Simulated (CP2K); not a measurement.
# C2HBF2 (SMILES C#CB(F)F) at GFN2-xTB

Aim: the energy change on altering one bond length of C2HBF2 at GFN2-xTB, from 2 runs. 

Program for the calculation: CP2K 2026.2.

4 further runs of the same task are left out: 1 that didn't finish, 3 set aside as unsound or not needed.

### Step 1. The system as given

C2HBF2 has 6 atoms, charge 0, and is taken as a singlet. SMILES: `C#CB(F)F`. Geometry: relaxed at PBE0-D4/def2-TZVP.

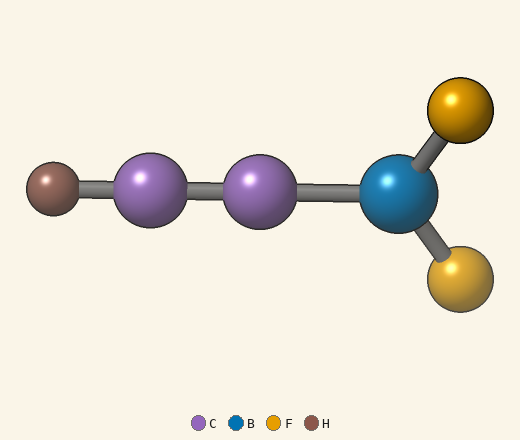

Viewed from a chosen angle; carbon purple, boron blue, fluorine amber, hydrogen brown.

### Step 2. The energy at GFN2-xTB

qs.inp

```
&GLOBAL
  PROJECT_NAME qs
  RUN_TYPE ENERGY
  PRINT_LEVEL MEDIUM
&END GLOBAL
&FORCE_EVAL
  METHOD QS
  &DFT
    ! Quickstep
    &QS
      METHOD XTB
      EPS_DEFAULT 1.0E-10
      &XTB
        GFN_TYPE TBLITE
        &TBLITE
          METHOD GFN2
        &END TBLITE
        CHECK_ATOMIC_CHARGES F
      &END XTB
    &END QS
    ! no periodic images
    &POISSON
      PERIODIC NONE
      POISSON_SOLVER ANALYTIC
    &END POISSON
    ! self-consistent field
    &SCF
      SCF_GUESS ATOMIC
      EPS_SCF 1.0E-07
      MAX_SCF 150
      ADDED_MOS 4
      &DIAGONALIZATION
        ALGORITHM STANDARD
      &END DIAGONALIZATION
      &MIXING
        METHOD DIRECT_P_MIXING
        ALPHA 0.4
      &END MIXING
    &END SCF
    &PRINT
      &MOMENTS
        PERIODIC F
        REFERENCE COM
        MAX_MOMENT 1
      &END MOMENTS
      &MO ON
        ENERGIES T
        OCCUPATION_NUMBERS T
        NDIGITS 6
        &EACH
          QS_SCF 0
        &END EACH
        ADD_LAST NUMERIC
      &END MO
      &HIRSHFELD OFF
      &END HIRSHFELD
    &END PRINT
  &END DFT
  ! structure
  &SUBSYS
    ! vacuum box
    &CELL
      ABC 13.3 11.9 13.9
      PERIODIC NONE
    &END CELL
    &COORD
      UNIT bohr
      C     -1.6699510     0.8518885     2.3685827
      C     -0.4130941     0.2006889     0.5890276
      B      1.1754096    -0.6220978    -1.6599354
      F      0.2902619    -2.2289320    -3.3383902
      F      3.4803086     0.2488769    -1.9919603
      H     -2.7835666     1.4286330     3.9455592
    &END COORD
    &TOPOLOGY
      &CENTER_COORDINATES
      &END CENTER_COORDINATES
    &END TOPOLOGY
  &END SUBSYS
&END FORCE_EVAL
```

The run is started by

```console
$ OMP_NUM_THREADS=1 cp2k.psmp -i qs.inp -o qs.out
```

Log:

```text
CP2K| version string:                                       CP2K version 2026.2
[...]
 GLOBAL| Method name                                                        CP2K
[...]
 GLOBAL| Run type                                                         ENERGY
[...]
                             - Atoms:                                          6
[...]
                             - Spherical basis functions:                     21
[...]
 Number of electrons:                                                         26
[...]
  *** SCF run converged in    17 steps ***
[...]
  Fermi energy:                                                -0.31062509390927
[...]
 TB_DIPOLE| Moment [Debye]         -1.24066153       0.64331877       1.75743418
 TB_DIPOLE| Derivative [a.u.]       0.00000000       0.00000000       0.00000000
[...]
 ENERGY| Total FORCE_EVAL ( QS ) energy [hartree]            -15.507839673169508
[...]
```

It took 0.22 s on 1 thread of Arm Neoverse V2, shared host.

### Step 3. The distorted shape

qs.inp

```
&GLOBAL
 PROJECT qs
 RUN_TYPE ENERGY
 PRINT_LEVEL MEDIUM
&END GLOBAL

&FORCE_EVAL
 METHOD QS
 &DFT
  &QS
   METHOD XTB
   EPS_DEFAULT 1.0E-10
   &XTB
    GFN_TYPE TBLITE
    &TBLITE
     METHOD GFN2
    &END TBLITE
    CHECK_ATOMIC_CHARGES F
   &END XTB
  &END QS
  &POISSON
   PERIODIC NONE
   POISSON_SOLVER ANALYTIC
  &END POISSON
  &SCF
   SCF_GUESS ATOMIC
   EPS_SCF 1.0E-07
   MAX_SCF 150
   ADDED_MOS 4
   &DIAGONALIZATION
    ALGORITHM STANDARD
   &END DIAGONALIZATION
   &MIXING
    METHOD DIRECT_P_MIXING
    ALPHA 0.4
   &END MIXING
  &END SCF
  &PRINT
   &MOMENTS
    PERIODIC F
    REFERENCE COM
    MAX_MOMENT 1
   &END MOMENTS
   &MO ON
    ENERGIES T
    OCCUPATION_NUMBERS T
    NDIGITS 6
    &EACH
     QS_SCF 0
    &END EACH
    ADD_LAST NUMERIC
   &END MO
   &HIRSHFELD OFF
   &END HIRSHFELD
  &END PRINT
 &END DFT
 &SUBSYS
  &CELL
   ABC 13.7 12.2 14.4
   PERIODIC NONE
  &END CELL
  &COORD
   UNIT bohr
   C     -2.4641556     1.2632573     3.4929962
   C     -1.2072988     0.6120577     1.7134411
   B      1.1754096    -0.6220978    -1.6599354
   F      0.2902619    -2.2289320    -3.3383902
   F      3.4803086     0.2488769    -1.9919603
   H     -3.5777712     1.8400018     5.0699727
  &END COORD
  &TOPOLOGY
   &CENTER_COORDINATES
   &END CENTER_COORDINATES
  &END TOPOLOGY
 &END SUBSYS
&END FORCE_EVAL
```

The run is started by

```console
$ OMP_NUM_THREADS=1 cp2k.psmp qs.inp > qs.out
```

Log:

```text
CP2K| version string:                                       CP2K version 2026.2
[...]
 GLOBAL| Method name                                                        CP2K
[...]
 GLOBAL| Run type                                                         ENERGY
[...]
                             - Atoms:                                          6
[...]
                             - Spherical basis functions:                     21
[...]
 Number of electrons:                                                         26
[...]
  *** SCF run converged in    19 steps ***
[...]
  Fermi energy:                                                -0.30583430807020
[...]
 TB_DIPOLE| Moment [Debye]         -0.49979592       0.25950489       0.70845513
 TB_DIPOLE| Derivative [a.u.]       0.00000000       0.00000000       0.00000000
[...]
 ENERGY| Total FORCE_EVAL ( QS ) energy [hartree]            -15.403861410212674
[...]
```

Wall time 0.22 s (1 thread of Arm Neoverse V2, shared host).

### Step 4. What came out

At GFN2-xTB:

| quantity | value |
| --- | --- |
| first shape: total energy | -15.50784 Eh |
| first shape: dipole moment (from atomic charges alone) | 2.25 D |
| first shape: HOMO energy | -12.43 eV |
| first shape: LUMO energy | -7.56 eV |
| first shape: HOMO–LUMO gap | 4.87 eV |
| first shape: dispersion energy | -5.97 kJ/mol |
| distorted shape: total energy | -15.40386 Eh |
| distorted shape: dipole moment (from atomic charges alone) | 0.91 D |
| distorted shape: HOMO energy | -11.58 eV |
| distorted shape: LUMO energy | -7.43 eV |
| distorted shape: HOMO–LUMO gap | 4.15 eV |
| distorted shape: dispersion energy | -5.95 kJ/mol |
| energy change with the C2–B3 bond stretched from 1.521 to 2.281 Å | 2.829 eV |

With the C2–B3 bond stretched from 1.521 to 2.281 Å the energy rises by 2.83 eV (65 kcal/mol). The first shape isn't relaxed at this level, so the change isn't measured from a minimum. The dipole (first shape) comes from point charges on the atoms alone, without atomic dipoles, so it is partial. The dipole (distorted shape) comes from point charges on the atoms alone, without atomic dipoles, so it is partial.
